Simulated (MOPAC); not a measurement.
# C3H7FO (SMILES CC(O)CF) at PM6-D3H4, part 2 of 2

MOPAC 23.2.5.

## (3) The doublet cation: a structure relaxation at PM6-D3H4

The input, input.mop:

```
PM6-D3H4 DISP CHARGE=1 CYCLES=300 GNORM=0.05 AUX(PRECISION=9) THREADS=1
C3H7FO optimise

C     -0.830617 +1     1.040539 +1     0.170100 +1
C      0.186897 +1    -0.044860 +1     0.506566 +1
O      1.507910 +1     0.500105 +1     0.597714 +1
C      0.185771 +1    -1.235385 +1    -0.475003 +1
F      0.267346 +1    -0.796006 +1    -1.772700 +1
H     -0.749055 +1     1.861654 +1     0.920468 +1
H     -0.646325 +1     1.470761 +1    -0.840138 +1
H     -1.861636 +1     0.624101 +1     0.194029 +1
H      0.038528 +1    -0.429431 +1     1.548591 +1
H      1.773002 +1     0.942879 +1    -0.233450 +1
H     -0.759001 +1    -1.818837 +1    -0.403061 +1
H      1.089004 +1    -1.869700 +1    -0.309281 +1
```

Run with:

```sh
mopac input.mop
```

input.out:

```text
MOPAC v23.2.5
PM6-D3H4 CALCULATION RESULTS

 *  PM6-D3H4   - CORRECT DISPERSION AND HYDROGEN BOND TERMS USING THE D3H4 METHOD
 *
 *
 *
 *                 CHARGE ON SYSTEM = +1
 *
 *
 *
 *  THREADS=1  - MULTI-THREADING NOT USED
 *  CYCLES=    - DO A MAXIMUM OF 300 STEPS
 *  GNORM      - EXIT WHEN GRADIENT NORM DROPS BELOW 0.050
 *  AUX        - OUTPUT AUXILIARY INFORMATION
 *  DISP       - PRINT DISPERSION AND HYDROGEN BOND ENERGIES
PM6-D3H4 DISP CHARGE=1 CYCLES=300 GNORM=0.05 AUX(PRECISION=9) THREADS=1
 C3H7FO optimise

   ATOM   CHEMICAL          X               Y               Z
  NUMBER   SYMBOL      (ANGSTROMS)     (ANGSTROMS)     (ANGSTROMS)

     1       C         -0.83061700  *   1.04053900  *   0.17010000  *
     2       C          0.18689700  *  -0.04486000  *   0.50656600  *
     3       O          1.50791000  *   0.50010500  *   0.59771400  *
     4       C          0.18577100  *  -1.23538500  *  -0.47500300  *
     5       F          0.26734600  *  -0.79600600  *  -1.77270000  *
     6       H         -0.74905500  *   1.86165400  *   0.92046800  *
     7       H         -0.64632500  *   1.47076100  *  -0.84013800  *
     8       H         -1.86163600  *   0.62410100  *   0.19402900  *
     9       H          0.03852800  *  -0.42943100  *   1.54859100  *
    10       H          1.77300200  *   0.94287900  *  -0.23345000  *
    11       H         -0.75900100  *  -1.81883700  *  -0.40306100  *
    12       H          1.08900400  *  -1.86970000  *  -0.30928100  *

          CARTESIAN COORDINATES

    NO.       ATOM           X           Y           Z

     1         C         -0.8306      1.0405      0.1701
     2         C          0.1869     -0.0449      0.5066
     3         O          1.5079      0.5001      0.5977
     4         C          0.1858     -1.2354     -0.4750
     5         F          0.2673     -0.7960     -1.7727
     6         H         -0.7491      1.8617      0.9205
     7         H         -0.6463      1.4708     -0.8401
     8         H         -1.8616      0.6241      0.1940
     9         H          0.0385     -0.4294      1.5486
    10         H          1.7730      0.9429     -0.2335
    11         H         -0.7590     -1.8188     -0.4031
    12         H          1.0890     -1.8697     -0.3093

           Empirical Formula: C3 H7 O F  =    12 atoms

      MOLECULAR POINT GROUP   :   C1

          UHF CALCULATION, NO. OF ALPHA ELECTRONS =   16
                           NO. OF BETA  ELECTRONS =   15

          Geometry optimization using EF

          DIAGONAL MATRIX USED AS START HESSIAN

 CYCLE:     1 TIME:   0.008 TIME LEFT:  2.00D  GRAD.:    69.266 HEAT:  132.0189
 CYCLE:     2 TIME:   0.008 TIME LEFT:  2.00D  GRAD.:    69.073 HEAT:  130.8282
 CYCLE:     3 TIME:   0.000 TIME LEFT:  2.00D  GRAD.:    41.122 HEAT:  130.0494
 CYCLE:     4 TIME:   0.008 TIME LEFT:  2.00D  GRAD.:    21.524 HEAT:  129.3833
 CYCLE:     5 TIME:   0.000 TIME LEFT:  2.00D  GRAD.:    23.908 HEAT:  129.1907
 CYCLE:     6 TIME:   0.008 TIME LEFT:  2.00D  GRAD.:    26.612 HEAT:  128.8967
 CYCLE:     7 TIME:   0.000 TIME LEFT:  2.00D  GRAD.:    26.767 HEAT:  128.3602
 CYCLE:     8 TIME:   0.008 TIME LEFT:  2.00D  GRAD.:    34.589 HEAT:  127.1257
 CYCLE:     9 TIME:   0.000 TIME LEFT:  2.00D  GRAD.:    30.123 HEAT:  125.8436
 CYCLE:    10 TIME:   0.000 TIME LEFT:  2.00D  GRAD.:    15.074 HEAT:  125.4636
 CYCLE:    11 TIME:   0.008 TIME LEFT:  2.00D  GRAD.:    18.429 HEAT:  125.3334
 CYCLE:    12 TIME:   0.000 TIME LEFT:  2.00D  GRAD.:     9.531 HEAT:  125.1534
 CYCLE:    13 TIME:   0.008 TIME LEFT:  2.00D  GRAD.:    10.415 HEAT:  125.0189
 CYCLE:    14 TIME:   0.000 TIME LEFT:  2.00D  GRAD.:     8.138 HEAT:  124.9542
 CYCLE:    15 TIME:   0.000 TIME LEFT:  2.00D  GRAD.:     4.984 HEAT:  124.9090
 CYCLE:    16 TIME:   0.000 TIME LEFT:  2.00D  GRAD.:     4.800 HEAT:  124.8619
 CYCLE:    17 TIME:   0.008 TIME LEFT:  2.00D  GRAD.:     6.320 HEAT:  124.8021
 CYCLE:    18 TIME:   0.000 TIME LEFT:  2.00D  GRAD.:     4.572 HEAT:  124.7696
 CYCLE:    19 TIME:   0.008 TIME LEFT:  2.00D  GRAD.:     4.524 HEAT:  124.7384
 CYCLE:    20 TIME:   0.000 TIME LEFT:  2.00D  GRAD.:     3.688 HEAT:  124.7208
 CYCLE:    21 TIME:   0.000 TIME LEFT:  2.00D  GRAD.:     4.146 HEAT:  124.6950
 CYCLE:    22 TIME:   0.008 TIME LEFT:  2.00D  GRAD.:     2.675 HEAT:  124.6699
 CYCLE:    23 TIME:   0.000 TIME LEFT:  2.00D  GRAD.:     2.367 HEAT:  124.6542
 CYCLE:    24 TIME:   0.000 TIME LEFT:  2.00D  GRAD.:     2.059 HEAT:  124.6405
 CYCLE:    25 TIME:   0.008 TIME LEFT:  2.00D  GRAD.:     4.418 HEAT:  124.6178
 CYCLE:    26 TIME:   0.000 TIME LEFT:  2.00D  GRAD.:     2.780 HEAT:  124.5967
 CYCLE:    27 TIME:   0.000 TIME LEFT:  2.00D  GRAD.:     2.046 HEAT:  124.5886
 CYCLE:    28 TIME:   0.008 TIME LEFT:  2.00D  GRAD.:     1.715 HEAT:  124.5753
 CYCLE:    29 TIME:   0.000 TIME LEFT:  2.00D  GRAD.:     3.328 HEAT:  124.5470
 CYCLE:    30 TIME:   0.000 TIME LEFT:  2.00D  GRAD.:     2.378 HEAT:  124.5357
 CYCLE:    31 TIME:   0.008 TIME LEFT:  2.00D  GRAD.:     5.067 HEAT:  124.5323
 CYCLE:    32 TIME:   0.000 TIME LEFT:  2.00D  GRAD.:     2.325 HEAT:  124.5098
 CYCLE:    33 TIME:   0.000 TIME LEFT:  2.00D  GRAD.:     1.463 HEAT:  124.5057
 CYCLE:    34 TIME:   0.008 TIME LEFT:  2.00D  GRAD.:     1.521 HEAT:  124.4984
 CYCLE:    35 TIME:   0.000 TIME LEFT:  2.00D  GRAD.:     1.158 HEAT:  124.4917
 CYCLE:    36 TIME:   0.000 TIME LEFT:  2.00D  GRAD.:     1.092 HEAT:  124.4884
 CYCLE:    37 TIME:   0.008 TIME LEFT:  2.00D  GRAD.:     1.074 HEAT:  124.4868
 CYCLE:    38 TIME:   0.000 TIME LEFT:  2.00D  GRAD.:     1.014 HEAT:  124.4858
 CYCLE:    39 TIME:   0.000 TIME LEFT:  2.00D  GRAD.:     0.931 HEAT:  124.4854
 CYCLE:    40 TIME:   0.000 TIME LEFT:  2.00D  GRAD.:     0.963 HEAT:  124.4849
 CYCLE:    41 TIME:   0.008 TIME LEFT:  2.00D  GRAD.:     0.906 HEAT:  124.4846
 CYCLE:    42 TIME:   0.000 TIME LEFT:  2.00D  GRAD.:     0.930 HEAT:  124.4840
 CYCLE:    43 TIME:   0.000 TIME LEFT:  2.00D  GRAD.:     0.903 HEAT:  124.4834
 CYCLE:    44 TIME:   0.008 TIME LEFT:  2.00D  GRAD.:     0.879 HEAT:  124.4816
 CYCLE:    45 TIME:   0.000 TIME LEFT:  2.00D  GRAD.:     0.880 HEAT:  124.4808
 CYCLE:    46 TIME:   0.008 TIME LEFT:  2.00D  GRAD.:     1.636 HEAT:  124.4800
 CYCLE:    47 TIME:   0.000 TIME LEFT:  2.00D  GRAD.:     1.489 HEAT:  124.4793
 CYCLE:    48 TIME:   0.000 TIME LEFT:  2.00D  GRAD.:     1.138 HEAT:  124.4790
 CYCLE:    49 TIME:   0.008 TIME LEFT:  2.00D  GRAD.:     1.313 HEAT:  124.4766
 CYCLE:    50 TIME:   0.000 TIME LEFT:  2.00D  GRAD.:     1.707 HEAT:  124.4734
 CYCLE:    51 TIME:   0.000 TIME LEFT:  2.00D  GRAD.:     2.673 HEAT:  124.4660
 CYCLE:    52 TIME:   0.008 TIME LEFT:  2.00D  GRAD.:     3.311 HEAT:  124.4587
 CYCLE:    53 TIME:   0.000 TIME LEFT:  2.00D  GRAD.:     2.902 HEAT:  124.4465
 CYCLE:    54 TIME:   0.000 TIME LEFT:  2.00D  GRAD.:     2.359 HEAT:  124.4435
 CYCLE:    55 TIME:   0.008 TIME LEFT:  2.00D  GRAD.:     2.025 HEAT:  124.4377
 CYCLE:    56 TIME:   0.000 TIME LEFT:  2.00D  GRAD.:     1.626 HEAT:  124.4336
 CYCLE:    57 TIME:   0.000 TIME LEFT:  2.00D  GRAD.:     1.853 HEAT:  124.4261
 CYCLE:    58 TIME:   0.008 TIME LEFT:  2.00D  GRAD.:     1.719 HEAT:  124.4193
 CYCLE:    59 TIME:   0.000 TIME LEFT:  2.00D  GRAD.:     2.176 HEAT:  124.4065
 CYCLE:    60 TIME:   0.008 TIME LEFT:  2.00D  GRAD.:     1.664 HEAT:  124.3997
 CYCLE:    61 TIME:   0.000 TIME LEFT:  2.00D  GRAD.:     1.364 HEAT:  124.3941
 CYCLE:    62 TIME:   0.000 TIME LEFT:  2.00D  GRAD.:     0.725 HEAT:  124.3905
 CYCLE:    63 TIME:   0.008 TIME LEFT:  2.00D  GRAD.:     0.576 HEAT:  124.3893
 CYCLE:    64 TIME:   0.000 TIME LEFT:  2.00D  GRAD.:     0.387 HEAT:  124.3888
 CYCLE:    65 TIME:   0.000 TIME LEFT:  2.00D  GRAD.:     0.330 HEAT:  124.3885
 CYCLE:    66 TIME:   0.008 TIME LEFT:  2.00D  GRAD.:     0.288 HEAT:  124.3885
 CYCLE:    67 TIME:   0.000 TIME LEFT:  2.00D  GRAD.:     0.278 HEAT:  124.3885
 CYCLE:    68 TIME:   0.000 TIME LEFT:  2.00D  GRAD.:     0.996 HEAT:  124.3889
 CYCLE:    69 TIME:   0.008 TIME LEFT:  2.00D  GRAD.:     3.165 HEAT:  124.3817
 CYCLE:    70 TIME:   0.000 TIME LEFT:  2.00D  GRAD.:     0.939 HEAT:  124.3751
 CYCLE:    71 TIME:   0.008 TIME LEFT:  2.00D  GRAD.:     0.675 HEAT:  124.3777
 CYCLE:    72 TIME:   0.000 TIME LEFT:  2.00D  GRAD.:     0.435 HEAT:  124.3746
 CYCLE:    73 TIME:   0.008 TIME LEFT:  2.00D  GRAD.:     0.349 HEAT:  124.3744
 CYCLE:    74 TIME:   0.000 TIME LEFT:  2.00D  GRAD.:     0.225 HEAT:  124.3742
 CYCLE:    75 TIME:   0.000 TIME LEFT:  2.00D  GRAD.:     0.163 HEAT:  124.3742
 CYCLE:    76 TIME:   0.000 TIME LEFT:  2.00D  GRAD.:     2.330 HEAT:  124.3762
 CYCLE:    77 TIME:   0.008 TIME LEFT:  2.00D  GRAD.:     1.850 HEAT:  124.3771
 CYCLE:    78 TIME:   0.008 TIME LEFT:  2.00D  GRAD.:     4.026 HEAT:  124.3821
 CYCLE:    79 TIME:   0.000 TIME LEFT:  2.00D  GRAD.:     1.032 HEAT:  124.3702
 CYCLE:    80 TIME:   0.000 TIME LEFT:  2.00D  GRAD.:     0.591 HEAT:  124.3719
 CYCLE:    81 TIME:   0.008 TIME LEFT:  2.00D  GRAD.:     0.143 HEAT:  124.3713
 CYCLE:    82 TIME:   0.000 TIME LEFT:  2.00D  GRAD.:     0.079 HEAT:  124.3713
 CYCLE:    83 TIME:   0.000 TIME LEFT:  2.00D  GRAD.:     0.123 HEAT:  124.3713
 CYCLE:    84 TIME:   0.000 TIME LEFT:  2.00D  GRAD.:     0.076 HEAT:  124.3713
 CYCLE:    85 TIME:   0.008 TIME LEFT:  2.00D  GRAD.:     0.060 HEAT:  124.3713
 CYCLE:    86 TIME:   0.000 TIME LEFT:  2.00D  GRAD.:     0.057 HEAT:  124.3713
 CYCLE:    87 TIME:   0.000 TIME LEFT:  2.00D  GRAD.:     0.056 HEAT:  124.3713
 CYCLE:    88 TIME:   0.008 TIME LEFT:  2.00D  GRAD.:     0.055 HEAT:  124.3713
 CYCLE:    89 TIME:   0.000 TIME LEFT:  2.00D  GRAD.:     0.058 HEAT:  124.3713
 CYCLE:    90 TIME:   0.000 TIME LEFT:  2.00D  GRAD.:     0.062 HEAT:  124.3713

 HEAT OF FORMATION IS ESSENTIALLY STATIONARY

 -------------------------------------------------------------------------------
 PM6-D3H4 DISP CHARGE=1 CYCLES=300 GNORM=0.05 AUX(PRECISION=9) THREADS=1
 C3H7FO optimise

     GEOMETRY OPTIMISED USING EIGENVECTOR FOLLOWING (EF).
     SCF FIELD WAS ACHIEVED

                              PM6-D3H4 CALCULATION

          FINAL HEAT OF FORMATION =        124.37127 KCAL/MOL =     520.36940 KJ/MOL

          TOTAL ENERGY            =     -28039.33267 KCAL/MOL = ELECTRONIC ENERGY + CORE-CORE REPULSION
          ENERGY OF ATOMS         =      28158.47603 KCAL/MOL
                              SUM =        119.14336 KCAL/MOL
          DISPERSION ENERGY       =         -1.11158 KCAL/MOL
          H - H CORRECTION ENERGY =          6.33949 KCAL/MOL
                              SUM =        124.37127 KCAL/MOL = FINAL HEAT OF FORMATION

          TOTAL ENERGY            =      -1215.90054 EV
          ELECTRONIC ENERGY       =      -3883.13370 EV
          CORE-CORE REPULSION     =       2667.23316 EV
          COSMO AREA              =        113.50 SQUARE ANGSTROMS
          COSMO VOLUME            =        100.84 CUBIC ANGSTROMS

          GRADIENT NORM           =          0.06218          =       0.01795 PER ATOM
          IONIZATION POTENTIAL    =         17.427142 EV
          ALPHA SOMO LUMO (EV)    =        -17.427 -4.932
          BETA  SOMO LUMO (EV)    =        -18.100 -9.007
          NO. OF ALPHA ELECTRONS  =         16
          NO. OF BETA  ELECTRONS  =         15
          MOLECULAR WEIGHT        =         78.0861         POINT GROUP:  C1

          MOLECULAR DIMENSIONS (Angstroms)

            Atom       Atom       Distance
            H    12    H     6     4.43983
            H     8    H    10     3.50233
            H     9    F     5     2.99167

          SCF CALCULATIONS        =         98

          WALL-CLOCK TIME         =      0.273 SECONDS
          COMPUTATION TIME        =      0.264 SECONDS

   ATOM   CHEMICAL          X               Y               Z
  NUMBER   SYMBOL      (ANGSTROMS)     (ANGSTROMS)     (ANGSTROMS)

     1       C         -0.87047553  *   1.05893838  *   0.24259661  *
     2       C          0.16147108  *   0.01654887  *   0.51879095  *
     3       O          1.49277190  *   0.36754161  *   0.35195475  *
     4       C          0.14875552  *  -1.27178552  *  -0.48870673  *
     5       F          0.53123325  *  -0.80802445  *  -1.69314985  *
     6       H         -0.76105647  *   1.93432603  *   0.94174857  *
     7       H         -0.84480348  *   1.44584248  *  -0.81069700  *
     8       H         -1.90936744  *   0.65287860  *   0.40885045  *
     9       H          0.11477551  *  -0.45773642  *   1.55810147  *
    10       H          1.60049312  *   1.27852390  *  -0.15518724  *
    11       H         -0.92572496  *  -1.59615038  *  -0.53040266  *
    12       H          0.87796888  *  -2.04576340  *  -0.14663128  *

                             CARTESIAN COORDINATES

   1    C       -0.870475525     1.058938377     0.242596612
   2    C        0.161471079     0.016548870     0.518790953
   3    O        1.492771905     0.367541614     0.351954749
   4    C        0.148755519    -1.271785518    -0.488706731
   5    F        0.531233251    -0.808024449    -1.693149851
   6    H       -0.761056471     1.934326029     0.941748573
   7    H       -0.844803484     1.445842479    -0.810697002
   8    H       -1.909367438     0.652878598     0.408850446
   9    H        0.114775509    -0.457736415     1.558101471
  10    H        1.600493124     1.278523898    -0.155187235
  11    H       -0.925724964    -1.596150384    -0.530402662
  12    H        0.877968882    -2.045763404    -0.146631277

           Empirical Formula: C3 H7 O F  =    12 atoms

      MOLECULAR POINT GROUP   :   C1

          ALPHA EIGENVALUES
 -47.27261 -39.90636 -33.52004 -30.20142 -27.86054 -24.02157 -23.86890 -22.91087
 -22.73630 -21.56511 -20.83380 -19.84309 -19.00374 -18.78188 -18.40768 -17.42714
  -4.93151  -3.97080  -2.56698  -2.33338  -1.94627  -1.39491  -0.47869  -0.39453
   0.14831   0.21382   1.15541

           BETA EIGENVALUES
 -47.23668 -37.31932 -32.91379 -30.05134 -27.38577 -23.50093 -23.04711 -22.63166
 -22.26669 -20.91556 -20.13316 -18.92084 -18.55066 -18.43579 -18.10043  -9.00660
  -4.20996  -3.64010  -2.44442  -2.24487  -1.72457  -1.19637  -0.40382  -0.33508
   0.15212   0.22543   1.15753

              NET ATOMIC CHARGES AND DIPOLE CONTRIBUTIONS

  ATOM NO.   TYPE          CHARGE      No. of ELECS.   s-Pop       p-Pop
    1          C          -0.564425        4.5644     1.10301     3.46141
    2          C           0.030868        3.9691     1.15563     2.81350
    3          O           0.001958        5.9980     1.86132     4.13672
    4          C          -0.044993        4.0450     1.18048     2.86451
    5          F          -0.097288        7.0973     1.97181     5.12548
    6          H           0.220306        0.7797     0.77969
    7          H           0.216735        0.7833     0.78327
    8          H           0.230291        0.7697     0.76971
    9          H           0.246963        0.7530     0.75304
   10          H           0.351321        0.6487     0.64868
   11          H           0.212663        0.7873     0.78734
   12          H           0.195602        0.8044     0.80440
 DIPOLE           X         Y         Z       TOTAL
 POINT-CHG.    -0.525     0.776     3.183     3.318
 HYBRID         0.374     0.593    -0.211     0.732
 SUM           -0.151     1.369     2.972     3.276

          ATOMIC ORBITAL ELECTRON POPULATIONS

     Atom    s        px        py        pz
    1  C   1.10301   1.12501   1.10988   1.22652
    2  C   1.15563   0.80123   0.98338   1.02890
    3  O   1.86132   1.35428   1.40479   1.37765
    4  C   1.18048   1.15205   0.90050   0.81197
    5  F   1.97181   1.92513   1.87554   1.32482
    6  H   0.77969
    7  H   0.78327
    8  H   0.76971
    9  H   0.75304
   10  H   0.64868
   11  H   0.78734
   12  H   0.80440

                    (SZ)    =    0.500000
                    (S**2)  =    0.765398

          ATOMIC ORBITAL SPIN POPULATIONS

    Atom   Total    s     px     py     pz
         Atomic
    1  C  0.0020 -0.001 -0.001  0.001  0.003
    2  C  0.0038 -0.014 -0.044 -0.013  0.075
    3  O  0.7408  0.017  0.058  0.180  0.486
    4  C  0.2162  0.011  0.012  0.123  0.070
    5  F  0.0137  0.000 -0.000  0.011  0.003
    6  H  0.0054  0.005
    7  H  0.0033  0.003
    8  H -0.0034 -0.003
    9  H  0.0649  0.065
   10  H -0.0581 -0.058
   11  H  0.0173  0.017
   12  H -0.0059 -0.006

 *                    *
 * JOB ENDED NORMALLY *
 *                    *

 TOTAL JOB TIME:             0.27 SECONDS

 == MOPAC DONE ==
```

It took 0.3 s on 1 thread of Arm Neoverse V1, shared host.

Step by step:

```
step  energy from the first frame kept (eV)  largest force (eV/Å)
   0                                 0.0000                1.7945
   4                                -0.1226                0.7654
   8                                -0.2678                0.7358
  12                                -0.3035                0.2403
  16                                -0.3130                0.1211
  20                                -0.3176                0.1041
  24                                -0.3209                0.0831
  28                                -0.3240                0.0689
  32                                -0.3258                0.0376
  36                                -0.3266                0.0199
  40                                -0.3267                0.0215
  44                                -0.3269                0.0182
  48                                -0.3271                0.0284
  52                                -0.3284                0.0540
  56                                -0.3293                0.0329
  60                                -0.3306                0.0382
  64                                -0.3309                0.0067
  68                                -0.3312                0.0781
  72                                -0.3315                0.0073
  76                                -0.3314                0.0340
  80                                -0.3316                0.0033
  84                                -0.3316                0.0013
  88                                -0.3316                0.0012
  89                                -0.3316                0.0013
```

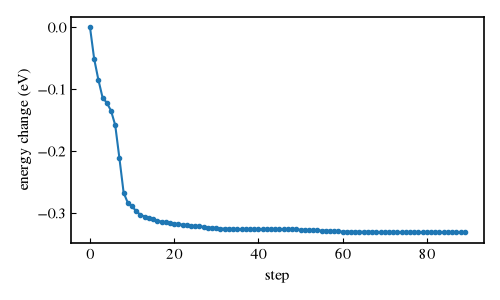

Energy along the run.

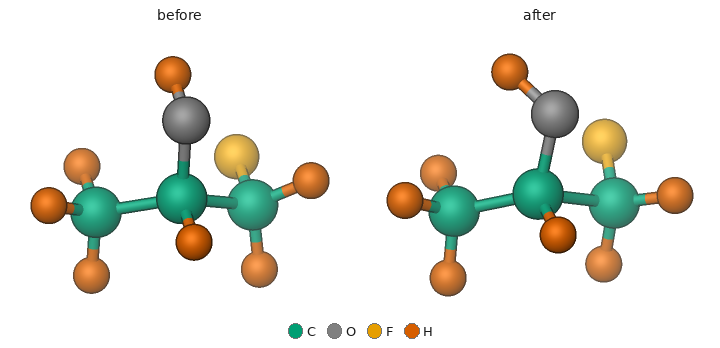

Before and after, at one scale.

After the run. Bond lengths: C1–C2 1.493 Å, C2–O3 1.387 Å, C2–C4 1.636 Å, C4–F5 1.346 Å, C1–H6 1.126 Å, C1–H7 1.122 Å, C1–H8 1.128 Å, C2–H9 1.143 Å, O3–H10 1.048 Å, C4–H11 1.123 Å, C4–H12 1.117 Å. Some angles: C1–C2–O3 117.7°, C1–C2–C4 115.5°, O3–C2–C4 97.6°, C2–C4–F5 106.1°, C1–C2–H9 115.4°, O3–C2–H9 104.7°, C4–C2–H9 103.5°, C2–C1–H6 111.2°, C2–C1–H7 113.5°, C2–C1–H8 111.0°.

## (4) What came out

The summary covers parts 1 to 2.

Level: PM6-D3H4.

```
                                                               quantity            value
                               run 1, PM6-D3H4: total energy at the end     -45.04776 Eh
                                         run 1, PM6-D3H4: dipole moment           1.59 D
                                           run 1, PM6-D3H4: HOMO energy        -10.74 eV
                                           run 1, PM6-D3H4: LUMO energy          2.50 eV
                                         run 1, PM6-D3H4: HOMO–LUMO gap         13.24 eV
                                     run 1, PM6-D3H4: dispersion energy     -4.73 kJ/mol
                                     run 1, PM6-D3H4: heat of formation  -104.0 kcal/mol
                                doublet cation: total energy at the end     -44.68352 Eh
                             doublet cation: HOMO energy (over α and β)        -17.43 eV
                             doublet cation: LUMO energy (over α and β)         -9.01 eV
                                      doublet cation: dispersion energy     -4.65 kJ/mol
                                      doublet cation: heat of formation   124.4 kcal/mol
                                                   doublet cation: ⟨S²⟩            0.765
adiabatic ionisation energy (to the doublet cation, no zero-point term)         9.903 eV
```

In words: The adiabatic ionisation energy (to the doublet cation, no zero-point term) is 9.90 eV (228 kcal/mol). The optimisation (run 1, PM6-D3H4) took 66 steps and changed the energy by -0.209 eV. The optimisation (doublet cation) took 89 steps and changed the energy by -0.332 eV.
